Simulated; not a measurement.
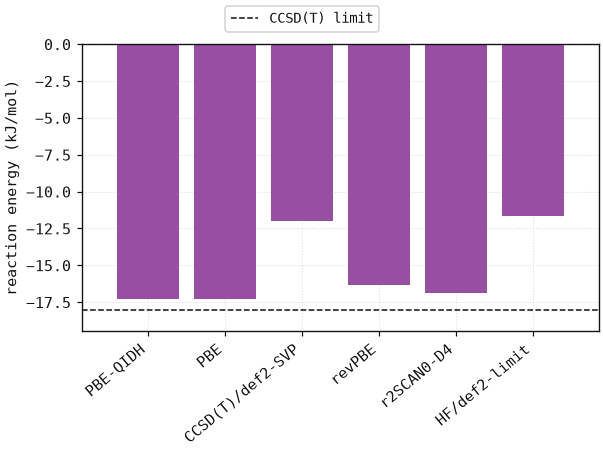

Electronic reaction energy of CH₅F₂NOSi (CO[Si](N)(F)F) + CH₅BO₂ (BC(O)O) → SiNH₃OF₂ (N[Si](O)(F)F) + C₂H₇BO₂ (BC(O)OC) (SMILES in brackets) at several levels (functionals in def2-TZVPP unless a basis is named), isolated molecules at PBE0-D4 triple-zeta geometries, minima by their frequencies, no zero-point or thermal terms. The line is frozen-core CCSD(T) at the basis limit (MP2 extrapolated from triple and quadruple zeta, plus CCSD(T) less MP2 in a smaller set). PBE-QIDH holds a correlation term that converges slowly with the basis, so part of the distance to the limit is basis error. No dispersion term is added to PBE-QIDH, PBE and revPBE. The distance of CCSD(T)/def2-SVP to the limit includes basis error.

What do zero-point energy and temperature add?

Zero-point change −0.8 kJ/mol; at 298.15 K and 1 bar the CCSD(T) limit plus thermal terms gives an enthalpy of reaction of −20.1 and a free energy of −16.0 kJ/mol (harmonic PBE0-D4 modes, ideal gas).

Give the values.

```csv
level,kJ/mol,less CCSD(T) limit
PBE-QIDH,−17.3,0.7
PBE,−17.3,0.8
CCSD(T)/def2-SVP,−12.0,6.1
revPBE,−16.3,1.7
r2SCAN0-D4,−16.9,1.2
HF/def2-limit,−11.7,6.4
CCSD(T) limit,−18.0,0.0
```

Caveats: one conformer of each flexible molecule.
